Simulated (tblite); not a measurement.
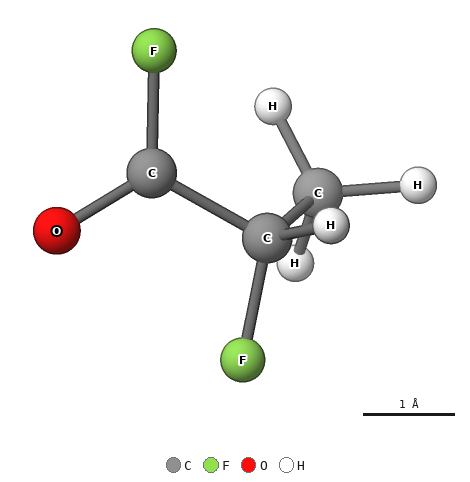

Fig. 1: The starting structure (ball-and-stick view, seen at a tilt).

**C₃H₄F₂O: geometry relaxation (part 1 of 3)**

C₃H₄F₂O, computed with GFN2-xTB geometry optimisation, gas phase (tblite 0.8.0).

The input
```
{"job": {"kind": "relax", "xc": "GFN2-xTB", "basis": "xTB"}, "charge": 0, "multiplicity": 1}
C     -1.086300    -0.026500     0.326900
C      0.105600    -0.269700    -0.554900
F      0.317600    -1.641200    -0.580400
C      1.305200     0.395900     0.046200
O      2.277400    -0.286800     0.380300
F      1.279100     1.746200     0.233300
H     -2.030600     0.143800    -0.239100
H     -0.859300     0.810800     1.029400
H     -1.242800    -0.971200     0.916300
H     -0.057100     0.103400    -1.580700
```

The first line tells a small driver script what to run in tblite; the rest is the geometry in Å.

Machine: 1 CPU thread, shared host.

Command:
```bash
OMP_NUM_THREADS=1 python <driver script> task.json out
```

Log
```
step      E/eV     max force
  0    -597.75427    4.776
  1    -597.78663    7.413
  2    -598.02138    1.122
  3    -598.05621    0.670
  4    -598.10293    0.410
  5    -598.11589    0.390
  6    -598.13463    0.355
  7    -598.14122    0.243
  8    -598.14651    0.221
  9    -598.15041    0.176
 10    -598.15470    0.188
 11    -598.15808    0.173
 12    -598.16070    0.117
 13    -598.16246    0.114
 14    -598.16353    0.099
 15    -598.16408    0.065
 16    -598.16443    0.063
 17    -598.16487    0.067
 18    -598.16571    0.109
 19    -598.16724    0.158
 20    -598.16979    0.180
 21    -598.17360    0.186
 22    -598.17874    0.295
 23    -598.18536    0.318
 24    -598.19333    0.365
 25    -598.20029    0.289
 26    -598.20061    0.384
 27    -598.20848    0.187
 28    -598.21066    0.171
 29    -598.21450    0.158
 30    -598.21705    0.129
 31    -598.21953    0.115
 32    -598.22055    0.071
 33    -598.22106    0.089
 34    -598.22143    0.050
 35    -598.22173    0.030
 36    -598.22188    0.030
 37    -598.22200    0.031
 38    -598.22210    0.029
 39    -598.22219    0.028
 40    -598.22227    0.025
 41    -598.22237    0.031
 42    -598.22250    0.034
 43    -598.22268    0.048
 44    -598.22289    0.059
 45    -598.22310    0.049
 46    -598.22324    0.030
 47    -598.22332    0.023
 48    -598.22337    0.024
 49    -598.22341    0.029
 50    -598.22346    0.024
 51    -598.22351    0.020
 52    -598.22358    0.021
 53    -598.22368    0.035
 54    -598.22381    0.047
 55    -598.22395    0.039
 56    -598.22406    0.027
 57    -598.22415    0.027
 58    -598.22425    0.034
 59    -598.22441    0.051
 60    -598.22458    0.050
 61    -598.22470    0.020
 62    -598.22474    0.014
 63    -598.22475    0.010
 64    -598.22476    0.009
```

Trajectory as extended XYZ (Å, eV, eV/Å), 65 frames, from step=0 to step=64
```
10
Properties=species:S:1:pos:R:3:forces:R:3 step=0 energy=-597.75427
C    -1.0863   -0.0265    0.3269   -1.2800  -0.1110   1.1380
C     0.1056   -0.2697   -0.5549   -0.3590   0.1980  -0.3660
F     0.3176   -1.6412   -0.5804    0.2900   0.7060  -0.4490
C     1.3052    0.3959    0.0462    3.7310  -2.7910   1.0480
O     2.2774   -0.2868    0.3803   -2.6360   2.8950  -0.7480
F     1.2791    1.7462    0.2333   -0.1810  -1.0500  -0.2660
H    -2.0306    0.1438   -0.2391    0.7960   0.0970   0.4500
H    -0.8593    0.8108    1.0294   -0.6030  -0.6240  -0.5360
H    -1.2428   -0.9712    0.9163    0.1140   0.9900  -0.3050
H    -0.0571    0.1034   -1.5807    0.1280  -0.3090   0.0340
10
Properties=species:S:1:pos:R:3:forces:R:3 step=1 energy=-597.78663
C    -1.1046   -0.0281    0.3432   -0.1490  -0.0250   0.2200
C     0.1005   -0.2669   -0.5601   -0.2460   0.4570   0.3170
F     0.3217   -1.6311   -0.5868    0.2350   0.3730  -0.4350
C     1.3585    0.3560    0.0612   -5.8210   2.7450  -2.3260
O     2.2397   -0.2454    0.3696    6.2820  -3.1570   2.3500
F     1.2765    1.7312    0.2295   -0.1210  -0.5560  -0.1720
H    -2.0192    0.1452   -0.2326    0.2840   0.1540   0.2450
H    -0.8679    0.8018    1.0218   -0.5090  -0.2450  -0.1950
H    -1.2411   -0.9570    0.9119   -0.0430   0.4080   0.0700
H    -0.0553    0.0990   -1.5802    0.0860  -0.1540  -0.0740
10
Properties=species:S:1:pos:R:3:forces:R:3 step=2 energy=-598.02138
C    -1.1085   -0.0285    0.3472   -0.0150   0.0210   0.0280
C     0.0980   -0.2635   -0.5589   -0.2680   0.1250   0.2530
F     0.3239   -1.6271   -0.5906    0.1690   0.3860  -0.4200
C     1.3292    0.3675    0.0485    0.7470  -0.8280   0.1220
O     2.2745   -0.2593    0.3832   -0.0620   0.7900   0.0670
F     1.2753    1.7252    0.2278   -0.1900  -0.6560  -0.2270
H    -2.0155    0.1465   -0.2300    0.1290   0.1620   0.1630
H    -0.8726    0.7988    1.0193   -0.4700  -0.1090  -0.0560
H    -1.2412   -0.9521    0.9117   -0.0700   0.2210   0.1760
H    -0.0545    0.0973   -1.5806    0.0310  -0.1120  -0.1060
10
Properties=species:S:1:pos:R:3:forces:R:3 step=3 energy=-598.05621
C    -1.1103   -0.0284    0.3492    0.0320   0.0100  -0.0340
C     0.0936   -0.2608   -0.5553   -0.0700   0.0570   0.0940
F     0.3269   -1.6205   -0.5976    0.1100   0.2260  -0.3830
C     1.3331    0.3580    0.0472    0.4380  -0.4970   0.0980
O     2.2819   -0.2510    0.3874    0.1600   0.4540   0.0980
F     1.2724    1.7142    0.2241   -0.2040  -0.4710  -0.2160
H    -2.0124    0.1490   -0.2269    0.0000   0.1570   0.0820
H    -0.8805    0.7962    1.0176   -0.3970   0.0320   0.0560
H    -1.2421   -0.9473    0.9138   -0.0900   0.0990   0.2270
H    -0.0537    0.0952   -1.5821    0.0200  -0.0670  -0.0230
10
Properties=species:S:1:pos:R:3:forces:R:3 step=4 energy=-598.10293
C    -1.1131   -0.0283    0.3519    0.0620  -0.0090  -0.0340
C     0.0871   -0.2552   -0.5495    0.3220  -0.1290  -0.1220
F     0.3345   -1.6049   -0.6199   -0.0270  -0.1970  -0.2930
C     1.3439    0.3346    0.0459   -0.0150   0.0720   0.0790
O     2.3063   -0.2310    0.3994    0.3790  -0.1320   0.0860
F     1.2613    1.6845    0.2118   -0.2140   0.0260  -0.1630
H    -2.0084    0.1578   -0.2201   -0.1920   0.1050  -0.0720
H    -0.9044    0.7944    1.0176   -0.2140   0.2360   0.2000
H    -1.2463   -0.9374    0.9244   -0.1010  -0.0570   0.2310
H    -0.0520    0.0901   -1.5839   -0.0020   0.0860   0.0880
10
Properties=species:S:1:pos:R:3:forces:R:3 step=5 energy=-598.11589
C    -1.1131   -0.0283    0.3524    0.0360   0.0080   0.0010
C     0.0898   -0.2555   -0.5492    0.3030  -0.1770  -0.0920
F     0.3365   -1.6030   -0.6318   -0.0620  -0.2900  -0.2530
C     1.3491    0.3269    0.0473   -0.0200   0.1410   0.0770
O     2.3183   -0.2253    0.4040    0.2860  -0.1770   0.0460
F     1.2543    1.6753    0.2053   -0.1830   0.1410  -0.1290
H    -2.0099    0.1622   -0.2190   -0.1360   0.0530  -0.0710
H    -0.9155    0.7973    1.0205   -0.1500   0.1970   0.1510
H    -1.2492   -0.9348    0.9312   -0.0840  -0.0320   0.1680
H    -0.0515    0.0899   -1.5833    0.0100   0.1380   0.1030
10
Properties=species:S:1:pos:R:3:forces:R:3 step=6 energy=-598.13463
C    -1.1125   -0.0279    0.3538   -0.0050   0.0180   0.0600
C     0.1003   -0.2607   -0.5495    0.1060  -0.2000   0.0330
F     0.3383   -1.6070   -0.6574   -0.1080  -0.2970  -0.1610
C     1.3605    0.3157    0.0522    0.0200   0.1280   0.0380
O     2.3413   -0.2179    0.4116    0.0250  -0.0910  -0.0290
F     1.2388    1.6638    0.1917   -0.0770   0.2000  -0.0590
H    -2.0144    0.1703   -0.2184    0.0540  -0.0590  -0.0300
H    -0.9373    0.8056    1.0279   -0.0300   0.0470  -0.0100
H    -1.2559   -0.9305    0.9458   -0.0430   0.0680   0.0190
H    -0.0501    0.0933   -1.5801    0.0590   0.1860   0.1380
10
Properties=species:S:1:pos:R:3:forces:R:3 step=7 energy=-598.14122
C    -1.1120   -0.0274    0.3551    0.0030  -0.0010   0.0490
C     0.1062   -0.2663   -0.5490   -0.0190  -0.1400   0.0890
F     0.3368   -1.6141   -0.6695   -0.1130  -0.1840  -0.1070
C     1.3655    0.3139    0.0549   -0.0010   0.0520  -0.0060
O     2.3494   -0.2167    0.4135   -0.0590   0.0090  -0.0390
F     1.2317    1.6635    0.1857   -0.0160   0.1190  -0.0350
H    -2.0154    0.1721   -0.2190    0.1320  -0.0960  -0.0120
H    -0.9456    0.8098    1.0306    0.0190  -0.0170  -0.0780
H    -1.2591   -0.9281    0.9515   -0.0300   0.0940  -0.0190
H    -0.0486    0.0980   -1.5764    0.0840   0.1630   0.1590
10
Properties=species:S:1:pos:R:3:forces:R:3 step=8 energy=-598.14651
C    -1.1112   -0.0273    0.3567    0.0280  -0.0270   0.0150
C     0.1107   -0.2735   -0.5471   -0.1010  -0.0410   0.1050
F     0.3331   -1.6234   -0.6804   -0.1060  -0.0230  -0.0520
C     1.3687    0.3141    0.0569   -0.0370  -0.0430  -0.0340
O     2.3539   -0.2161    0.4139   -0.0890   0.1050  -0.0330
F     1.2263    1.6662    0.1806    0.0270  -0.0060  -0.0290
H    -2.0138    0.1713   -0.2200    0.1500  -0.1060  -0.0170
H    -0.9509    0.8130    1.0313    0.0580  -0.0430  -0.1100
H    -1.2622   -0.9248    0.9556   -0.0260   0.0700  -0.0080
H    -0.0458    0.1051   -1.5700    0.0940   0.1150   0.1630
10
Properties=species:S:1:pos:R:3:forces:R:3 step=9 energy=-598.15041
C    -1.1099   -0.0277    0.3580    0.0370  -0.0430  -0.0070
C     0.1121   -0.2794   -0.5440   -0.1050   0.0310   0.0820
F     0.3283   -1.6306   -0.6888   -0.0950   0.0910  -0.0110
C     1.3693    0.3141    0.0575   -0.0500  -0.0960  -0.0250
O     2.3557   -0.2143    0.4136   -0.0750   0.1390  -0.0240
F     1.2232    1.6684    0.1766    0.0360  -0.0900  -0.0360
H    -2.0100    0.1687   -0.2212    0.1130  -0.0960  -0.0400
H    -0.9531    0.8146    1.0298    0.0820  -0.0300  -0.1030
H    -1.2648   -0.9214    0.9583   -0.0250   0.0180   0.0300
H    -0.0419    0.1123   -1.5622    0.0820   0.0770   0.1350
10
Properties=species:S:1:pos:R:3:forces:R:3 step=10 energy=-598.15470
C    -1.1080   -0.0291    0.3595    0.0190  -0.0500  -0.0120
C     0.1119   -0.2853   -0.5390   -0.0550   0.0840   0.0310
F     0.3209   -1.6368   -0.6987   -0.0790   0.1680   0.0270
C     1.3683    0.3125    0.0575   -0.0390  -0.1080   0.0140
O     2.3575   -0.2100    0.4132   -0.0280   0.1150  -0.0100
F     1.2201    1.6688    0.1711    0.0200  -0.1360  -0.0490
H    -2.0034    0.1637   -0.2236    0.0350  -0.0750  -0.0760
H    -0.9540    0.8160    1.0260    0.0990   0.0060  -0.0730
H    -1.2684   -0.9173    0.9622   -0.0210  -0.0500   0.0790
H    -0.0359    0.1222   -1.5507    0.0490   0.0480   0.0690
10
Properties=species:S:1:pos:R:3:forces:R:3 step=11 energy=-598.15808
C    -1.1063   -0.0312    0.3609   -0.0200  -0.0430   0.0040
C     0.1108   -0.2887   -0.5342    0.0050   0.0890  -0.0130
F     0.3134   -1.6387   -0.7069   -0.0600   0.1570   0.0420
C     1.3665    0.3093    0.0577   -0.0060  -0.0710   0.0540
O     2.3595   -0.2046    0.4130    0.0260   0.0400   0.0040
F     1.2176    1.6663    0.1653   -0.0100  -0.1100  -0.0530
H    -1.9973    0.1583   -0.2269   -0.0350  -0.0580  -0.0940
H    -0.9534    0.8171    1.0214    0.0980   0.0360  -0.0410
H    -1.2719   -0.9146    0.9672   -0.0090  -0.0850   0.1010
H    -0.0300    0.1313   -1.5400    0.0120   0.0440  -0.0050
10
Properties=species:S:1:pos:R:3:forces:R:3 step=12 energy=-598.16070
C    -1.1058   -0.0336    0.3624   -0.0550  -0.0240   0.0210
C     0.1099   -0.2897   -0.5305    0.0360   0.0640  -0.0310
F     0.3063   -1.6373   -0.7132   -0.0390   0.0850   0.0360
C     1.3652    0.3052    0.0588    0.0300  -0.0160   0.0710
O     2.3625   -0.1994    0.4134    0.0630  -0.0430   0.0180
F     1.2151    1.6619    0.1594   -0.0320  -0.0390  -0.0450
H    -1.9928    0.1530   -0.2311   -0.0700  -0.0500  -0.0800
H    -0.9516    0.8186    1.0169    0.0750   0.0450  -0.0220
H    -1.2748   -0.9136    0.9732    0.0080  -0.0750   0.0880
H    -0.0251    0.1395   -1.5317   -0.0170   0.0540  -0.0570
10
Properties=species:S:1:pos:R:3:forces:R:3 step=13 energy=-598.16246
C    -1.1065   -0.0357    0.3639   -0.0590  -0.0040   0.0210
C     0.1097   -0.2892   -0.5283    0.0280   0.0340  -0.0250
F     0.3008   -1.6346   -0.7172   -0.0200   0.0080   0.0180
C     1.3651    0.3017    0.0610    0.0450   0.0210   0.0550
O     2.3659   -0.1963    0.4141    0.0670  -0.0880   0.0280
F     1.2126    1.6578    0.1544   -0.0300   0.0240  -0.0250
H    -1.9910    0.1483   -0.2354   -0.0680  -0.0510  -0.0410
H    -0.9492    0.8204    1.0132    0.0390   0.0320  -0.0190
H    -1.2767   -0.9141    0.9790    0.0250  -0.0340   0.0520
H    -0.0220    0.1463   -1.5271   -0.0270   0.0570  -0.0650
10
Properties=species:S:1:pos:R:3:forces:R:3 step=14 energy=-598.16353
C    -1.1080   -0.0370    0.3650   -0.0360   0.0080   0.0060
C     0.1099   -0.2881   -0.5274    0.0050   0.0110  -0.0110
F     0.2971   -1.6326   -0.7190   -0.0050  -0.0290   0.0000
C     1.3662    0.2997    0.0634    0.0340   0.0290   0.0190
O     2.3687   -0.1959    0.4149    0.0430  -0.0830   0.0320
F     1.2107    1.6558    0.1509   -0.0060   0.0450  -0.0030
H    -1.9912    0.1444   -0.2388   -0.0470  -0.0530   0.0030
H    -0.9468    0.8220    1.0105    0.0000   0.0130  -0.0240
H    -1.2772   -0.9152    0.9835    0.0350   0.0120   0.0160
H    -0.0206    0.1514   -1.5256   -0.0230   0.0470  -0.0380
10
Properties=species:S:1:pos:R:3:forces:R:3 step=15 energy=-598.16408
C    -1.1093   -0.0375    0.3655   -0.0060   0.0090  -0.0110
C     0.1101   -0.2871   -0.5274   -0.0080   0.0020  -0.0040
F     0.2954   -1.6319   -0.7191    0.0010  -0.0220  -0.0120
C     1.3675    0.2994    0.0650    0.0140   0.0140  -0.0080
O     2.3700   -0.1974    0.4156    0.0090  -0.0490   0.0290
F     1.2101    1.6559    0.1496    0.0200   0.0280   0.0110
H    -1.9925    0.1415   -0.2404   -0.0280  -0.0510   0.0290
H    -0.9452    0.8230    1.0089   -0.0270   0.0040  -0.0280
H    -1.2766   -0.9157    0.9857    0.0380   0.0360  -0.0010
H    -0.0206    0.1544   -1.5259   -0.0140   0.0290  -0.0060
10
Properties=species:S:1:pos:R:3:forces:R:3 step=16 energy=-598.16443
C    -1.1101   -0.0376    0.3654    0.0160   0.0070  -0.0210
C     0.1100   -0.2864   -0.5277   -0.0080   0.0000  -0.0030
F     0.2945   -1.6319   -0.7188    0.0040   0.0000  -0.0180
C     1.3685    0.2997    0.0658   -0.0010  -0.0050  -0.0200
O     2.3703   -0.1993    0.4164   -0.0210  -0.0120   0.0220
F     1.2105    1.6568    0.1494    0.0390   0.0000   0.0160
H    -1.9939    0.1389   -0.2407   -0.0180  -0.0470   0.0380
H    -0.9445    0.8236    1.0075   -0.0410   0.0050  -0.0280
H    -1.2754   -0.9156    0.9866    0.0370   0.0400  -0.0020
H    -0.0211    0.1564   -1.5265   -0.0070   0.0120   0.0160
10
Properties=species:S:1:pos:R:3:forces:R:3 step=17 energy=-598.16487
C    -1.1107   -0.0375    0.3649    0.0330   0.0020  -0.0250
C     0.1099   -0.2856   -0.5281   -0.0020   0.0020  -0.0060
F     0.2935   -1.6319   -0.7189    0.0060   0.0270  -0.0250
C     1.3697    0.2999    0.0663   -0.0160  -0.0250  -0.0230
O     2.3702   -0.2018    0.4177   -0.0510   0.0240   0.0110
F     1.2117    1.6578    0.1495    0.0560  -0.0330   0.0180
H    -1.9960    0.1348   -0.2404   -0.0100  -0.0390   0.0370
H    -0.9446    0.8245    1.0052   -0.0520   0.0150  -0.0250
H    -1.2731   -0.9146    0.9878    0.0360   0.0330   0.0050
H    -0.0217    0.1592   -1.5267    0.0010  -0.0050   0.0320
10
Properties=species:S:1:pos:R:3:forces:R:3 step=18 energy=-598.16571
C    -1.1114   -0.0376    0.3638    0.0470  -0.0040  -0.0200
C     0.1098   -0.2841   -0.5287    0.0070   0.0040  -0.0120
F     0.2913   -1.6313   -0.7206    0.0100   0.0590  -0.0360
C     1.3716    0.2994    0.0670   -0.0380  -0.0450  -0.0170
O     2.3699   -0.2059    0.4208   -0.0880   0.0640  -0.0050
F     1.2147    1.6585    0.1493    0.0750  -0.0720   0.0190
H    -2.0000    0.1257   -0.2392    0.0030  -0.0260   0.0290
H    -0.9461    0.8268    1.0001   -0.0640   0.0370  -0.0190
H    -1.2683   -0.9118    0.9909    0.0360   0.0120   0.0210
H    -0.0225    0.1649   -1.5259    0.0120  -0.0290   0.0410
10
Properties=species:S:1:pos:R:3:forces:R:3 step=19 energy=-598.16724
C    -1.1121   -0.0378    0.3616    0.0490  -0.0120   0.0020
C     0.1097   -0.2815   -0.5298    0.0150   0.0080  -0.0190
F     0.2868   -1.6291   -0.7260    0.0170   0.0890  -0.0540
C     1.3744    0.2973    0.0682   -0.0660  -0.0590   0.0010
O     2.3690   -0.2124    0.4271   -0.1240   0.0940  -0.0280
F     1.2213    1.6579    0.1484    0.0890  -0.1040   0.0180
H    -2.0072    0.1076   -0.2365    0.0310  -0.0070   0.0100
H    -0.9508    0.8323    0.9897   -0.0760   0.0730  -0.0120
H    -1.2586   -0.9060    0.9980    0.0400  -0.0230   0.0450
H    -0.0235    0.1763   -1.5233    0.0250  -0.0590   0.0370
10
Properties=species:S:1:pos:R:3:forces:R:3 step=20 energy=-598.16979
C    -1.1127   -0.0384    0.3585    0.0280  -0.0210   0.0490
C     0.1096   -0.2771   -0.5317    0.0100   0.0110  -0.0230
F     0.2793   -1.6241   -0.7378    0.0290   0.1040  -0.0800
C     1.3780    0.2923    0.0704   -0.0950  -0.0540   0.0330
O     2.3671   -0.2220    0.4383   -0.1480   0.0890  -0.0520
F     1.2334    1.6545    0.1464    0.0880  -0.1080   0.0160
H    -2.0186    0.0760   -0.2318    0.0870   0.0160  -0.0140
H    -0.9614    0.8434    0.9711   -0.0880   0.1100  -0.0110
H    -1.2413   -0.8956    1.0120    0.0500  -0.0590   0.0730
H    -0.0245    0.1956   -1.5177    0.0400  -0.0890   0.0090
10
Properties=species:S:1:pos:R:3:forces:R:3 step=21 energy=-598.17360
C    -1.1136   -0.0396    0.3551   -0.0190  -0.0290   0.1200
C     0.1093   -0.2704   -0.5345   -0.0160   0.0130  -0.0180
F     0.2685   -1.6151   -0.7587    0.0400   0.0940  -0.1050
C     1.3816    0.2838    0.0741   -0.1120  -0.0210   0.0730
O     2.3630   -0.2352    0.4549   -0.1460   0.0280  -0.0710
F     1.2530    1.6474    0.1431    0.0570  -0.0630   0.0100
H    -2.0336    0.0282   -0.2245    0.1800   0.0380  -0.0300
H    -0.9804    0.8622    0.9423   -0.0980   0.1190  -0.0270
H    -1.2140   -0.8801    1.0347    0.0640  -0.0700   0.0900
H    -0.0249    0.2235   -1.5091    0.0500  -0.1100  -0.0420
```

The GFN2-xTB geometry optimisation behind this (10 atoms in its input) took 0.24 s of wall time on one thread of Arm Neoverse V1, with a peak memory of 0.18 GiB. The machine was shared with other jobs.
